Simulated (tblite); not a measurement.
# GFN2-xTB run of CHCuO2 (Cu(CO)(OH))

We compute energy and gradient of CHCuO2 (Cu(CO)(OH)). 

The results are computed with tblite 0.8.0.

12 further runs of the same task are left out: 12 set aside as unsound or not needed.

**1. Starting point**

The species is CHCuO2 (5 atoms), meant as a singlet with charge 0. SMILES: `[O+]#[C-]->[Cu][OH]`. Geometry: a GFN2-xTB relaxation, a rough one for these elements and not checked as a minimum. This is one conformer, not always the lowest.

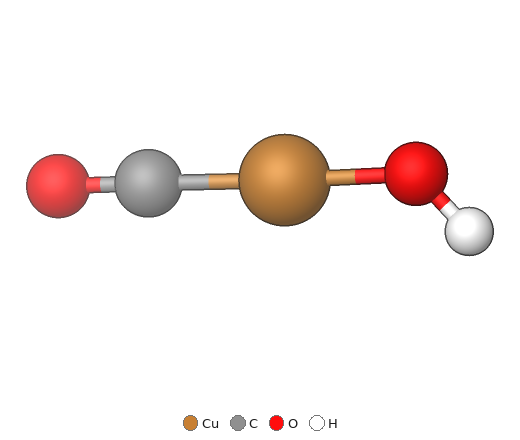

The structure, seen from a chosen angle (copper orange, carbon grey, oxygen red, hydrogen white).

**2. Energy and forces at GFN2-xTB**

File job.py:

```python
# GFN2-xTB energy and gradient
import json
import numpy as np
from tblite.interface import Calculator

symbols = ["Cu", "C", "O", "O", "H"]
numbers = np.array([29, 6, 8, 8, 1])
positions = np.array([
    [-0.045400, 0.118670, -0.132730],
    [-0.077880, 0.172830, 1.585220],
    [-0.094900, 0.201750, 2.723910],
    [-0.027250, 0.104150, -1.796220],
    [0.245440, -0.597400, -2.380170],
]) / 0.52917721  # angstrom to bohr

calculator = Calculator("GFN2-xTB", numbers, positions, charge=0, uhf=0)
calculator.set("accuracy", 0.1)
result = calculator.singlepoint()

print(f"Energy: {result.get('energy') * 2625.4996:.8f} kJ/mol")
eps = np.atleast_2d(result.get("orbital-energies")) * 27.211386
occ = np.atleast_2d(result.get("orbital-occupations"))
filled = occ.sum(axis=0) if eps.shape[0] == 1 else occ[0]
homo = np.nonzero(filled > 0.5)[0].max()
print(f"HOMO {eps[0, homo]:.4f} eV")
if homo + 1 < eps.shape[1]:
    print(f"LUMO {eps[0, homo + 1]:.4f} eV, gap {eps[0, homo + 1] - eps[0, homo]:.4f} eV")
mu = result.get("dipole") * 2.541746
print(f"Dipole moment: {np.linalg.norm(mu):.4f} D, components " + " ".join(f"{c:.4f}" for c in mu))
q = result.get("charges")
g = result.get("gradient")
print("atom     charge      dE/dx        dE/dy        dE/dz   (Eh/bohr)")
for i, s in enumerate(symbols):
    print(f"{s:<2}{i + 1:<3} {q[i]:9.4f} {g[i, 0]:12.7f} {g[i, 1]:12.7f} {g[i, 2]:12.7f}")
print(f"gradient norm {np.linalg.norm(g):.6f} Eh/bohr")
out = {k: np.asarray(result.get(k)).tolist() for k in ("energy", "gradient", "charges", "dipole", "orbital-energies", "orbital-occupations")}
out.update(symbols=symbols, positions=(positions * 0.529177210903).tolist())
json.dump(out, open("results.json", "w"))
```

The run is started by

```sh
$ python job.py
```

Log:

```text
------------------------------------------------------------
  cycle        total energy    energy error   density error
------------------------------------------------------------
      1     -14.45754611482  -1.4562434E+01   3.6690718E-01
      2     -14.58618295860  -1.2863684E-01   1.7453236E-01
      3     -14.59387984630  -7.6968877E-03   1.4615394E-01
      4     -14.63500063927  -4.1120793E-02   8.7855740E-02
      5     -14.62847477315   6.5258661E-03   5.8228117E-02
      6     -14.63671373042  -8.2389573E-03   2.3226099E-02
      7     -14.63667196275   4.1767670E-05   2.5198969E-02
      8     -14.63732722158  -6.5525882E-04   5.4907210E-03
      9     -14.63749318899  -1.6596741E-04   1.6100377E-03
     10     -14.63749947273  -6.2837356E-06   5.2638501E-04
     11     -14.63750071761  -1.2448840E-06   1.5707135E-04
     12     -14.63750073425  -1.6638355E-08   5.8575144E-05
     13     -14.63750074360  -9.3537640E-09   2.8350809E-05
     14     -14.63750074732  -3.7211638E-09   4.0053652E-06
     15     -14.63750074731   1.4987123E-11   3.1041511E-06
     16     -14.63750074735  -4.2394532E-11   1.1640046E-06
------------------------------------------------------------

 total:                                   0.003 sec
Energy: -38430.75235717 kJ/mol
HOMO -10.8151 eV
LUMO -8.4497 eV, gap 2.3654 eV
Dipole moment: 1.2748 D, components 0.3848 -1.0215 0.6585
atom     charge      dE/dx        dE/dy        dE/dz   (Eh/bohr)
Cu1      0.1541    0.0000042    0.0000127    0.0000645
C 2      0.1675   -0.0000150   -0.0000909    0.0000543
O 3     -0.0660    0.0000120    0.0000574   -0.0000834
O 4     -0.5379    0.0000074   -0.0000002   -0.0000868
H 5      0.2824   -0.0000086    0.0000211    0.0000514
gradient norm 0.000192 Eh/bohr
```

Run time: 0.16 s. Hardware: 1 thread of Intel Xeon at 2.70GHz, shared host.

**3. Results**

At GFN2-xTB:

| quantity | value |
| --- | --- |
| total energy | -14.63750 Eh |
| dipole moment | 1.27 D |
| HOMO energy | -10.82 eV |
| LUMO energy | -8.45 eV |
| HOMO–LUMO gap | 2.37 eV |
| largest force on an atom | 0.005 eV/Å |
